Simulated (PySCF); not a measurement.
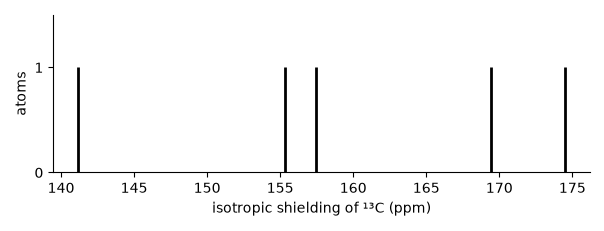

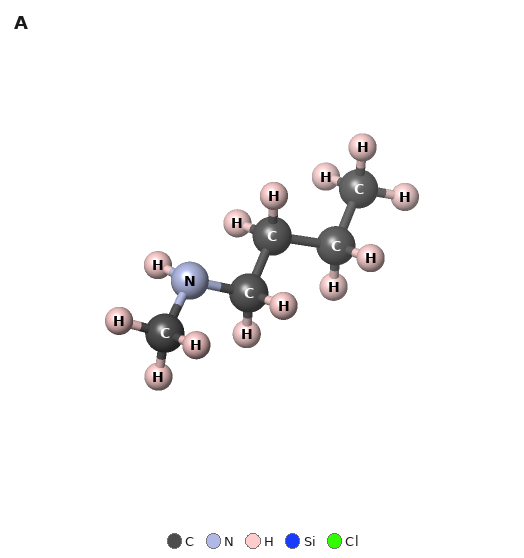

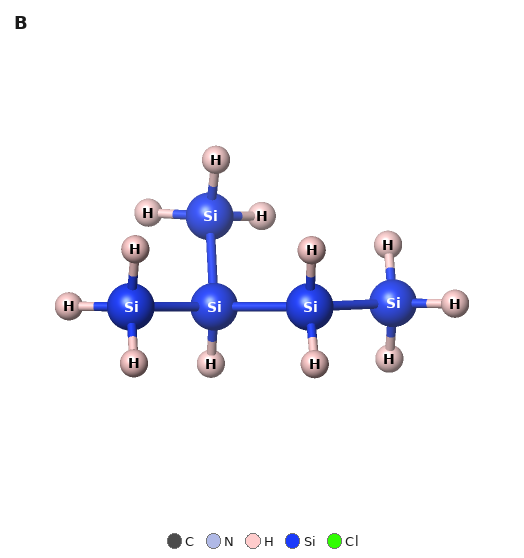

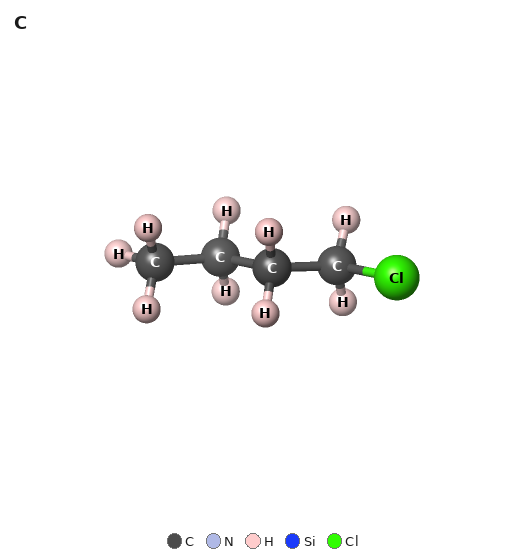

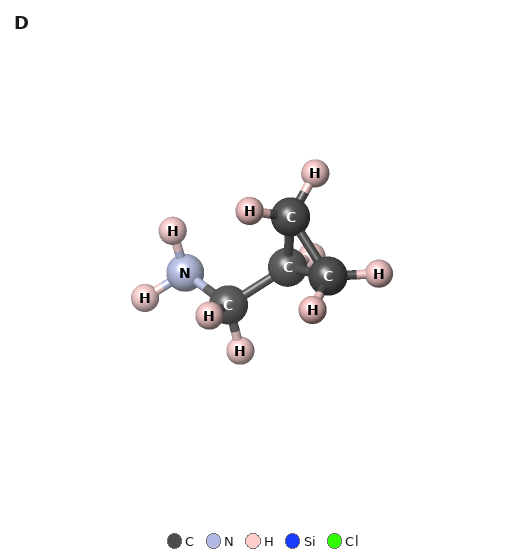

The sticks are computed shieldings of one of the molecules, for one fixed geometry (PBE0-D3(BJ)/def2-SVP) with near-equal lines merged to their mean. Low shielding means a high chemical shift. Method: GIAO HF/pcSseg-1 NMR shielding, non-relativistic, gas phase (PySCF 2.14.0).

> Match the spectrum to a structure.

A, `CCCCNC`. Its 5 C atoms give lines at 141.1, 155.4, 157.5, 169.4, 174.5 ppm.

Cost: 4 timed runs behind this (HF/pcSseg-1 NMR shielding; inputs of 14 to 19 atoms) needed 3.8 to 12 s of wall time each, on one thread of Arm Neoverse V1 or Arm Neoverse V2. The hosts were shared, so the times are rough.
